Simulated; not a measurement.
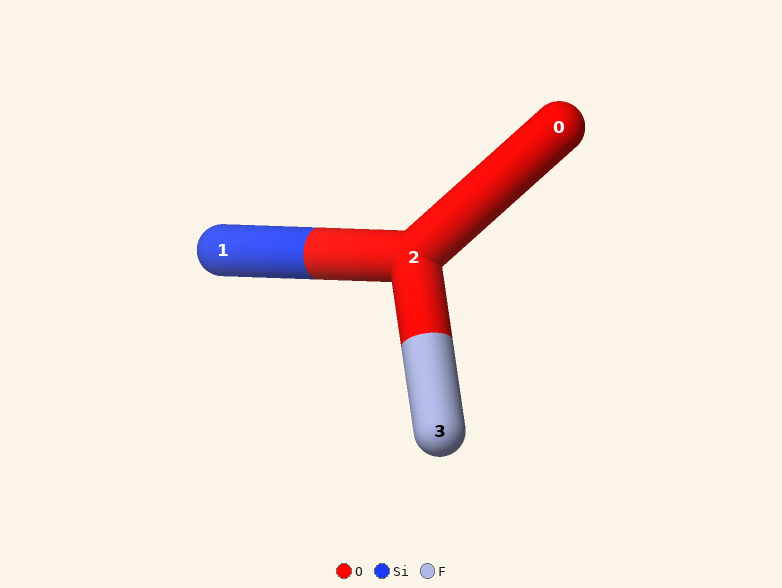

Starting geometry of the run. Atoms are numbered from 0, in the order of the input.

Input file:

```yaml
crystal:
  periodic: [false, false, false]
  atoms:
    - {symbol: O, position_ang: [0.753947, 0.592549, 0.977932]}
    - {symbol: Si, position_ang: [-0.180943, -1.552815, -0.275772]}
    - {symbol: O, position_ang: [0.060087, -0.074189, 0.074374]}
    - {symbol: F, position_ang: [-0.565296, 0.698418, -0.699949]}
basis:
  gaussian: {orbitals: def2-SVPD}
total_charge: -1
hamiltonian: {xc: pbe, dispersion: d4}
relax: {f_tol: 0.03, max_steps: 250}
```

It was started with:

```sh
dft run in.yaml --threads 2 --pin off --events-out ev --progress --plain --max-ram 4352MiB
```

What the program printed (its end):

```
mean field -14670.74480473 eV, -539.1399273859 hartree, gradient 1.5e-5 eV, S^2 0.000000; 1 other end points of the search recorded, 0 dependent functions left out
the calculation of the forces begins
reference -14670.74484054 eV, -539.1399287019 hartree; 20, 20 occupied and 73, 73 virtual orbitals, 783 factors
Total energy: -14670.82489040 eV, -539.1428704801 hartree
Atom 0 at     0.982755     0.626739     1.271222 Å, force    -0.000142    -0.000329     0.000100 eV/Å
Atom 1 at    -0.453497    -0.932706    -0.606268 Å, force    -0.000921    -0.000049    -0.000765 eV/Å
Atom 2 at     0.550578    -0.579592     0.683825 Å, force     0.000911     0.000646     0.000662 eV/Å
Atom 3 at    -1.012041     0.549522    -1.272194 Å, force     0.000152    -0.000268     0.000002 eV/Å
Dipole moment:    -0.394224    -0.305481    -0.511609 e Å
```

Timing: the calculation behind this (4 atoms in its input) took 22 s of wall time on 2 threads of Arm Neoverse V1. The host was shared, and the program was a development build.
